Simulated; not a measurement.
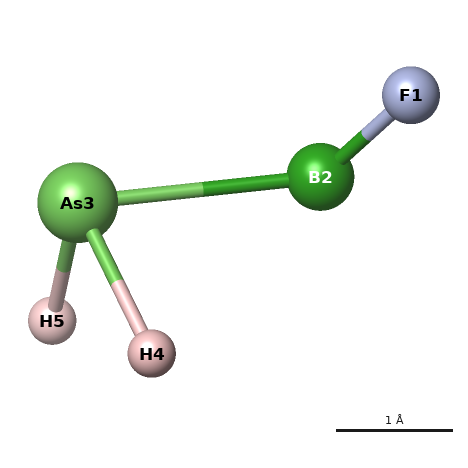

The picture comes from a calculation with the program.

Numbered structure. The species is neutral and a spin doublet. Geometry: atoms displaced at random (about 0.13 Å) from a stationary point of GFN2-xTB.

Q: How are the neighbours of atom 3 arranged?

A: As3 has 3 neighbours (B2 at 2.14, H4 at 1.70, H5 at 1.66 Å); the arrangement is trigonal pyramidal.

Q: Describe the coordination of atom 2.

A: B2 has 2 neighbours (F1 at 1.29, As3 at 2.14 Å); the arrangement is bent.

Run time: the CCSD(T)/def2-TZVPP run behind this (5 atoms in its input) took 2.6 min of wall time on 4 threads (processor not recorded). The program was a development build.
